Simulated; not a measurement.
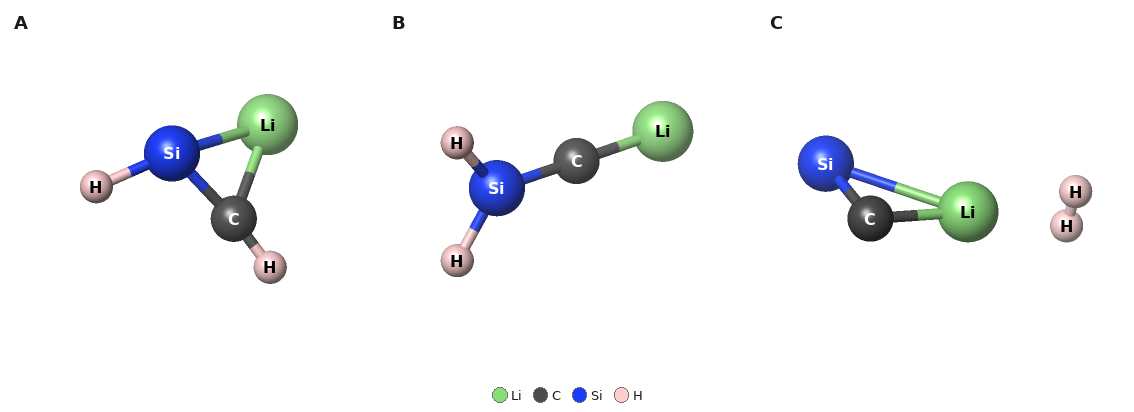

3 stationary structures of one formula. Charge 0, doublet. Geometries: PBE-D4/def2-SVP. Electronic energies: PBE-D4/def2-SVP, without zero-point energy. No frequency run is at hand to confirm each as a minimum.

### Rank them by energy, lowest first.

A is lowest (C1); B lies 68.1 kJ/mol above it (C2v), C lies 154.4 kJ/mol above it (Cs).

Time and hardware: 3 timed runs behind this (inputs of 5 atoms) took 33 s to 1.8 min of wall time each, on 2 threads of Arm Neoverse V1. The hosts were shared, and the program was a development build.
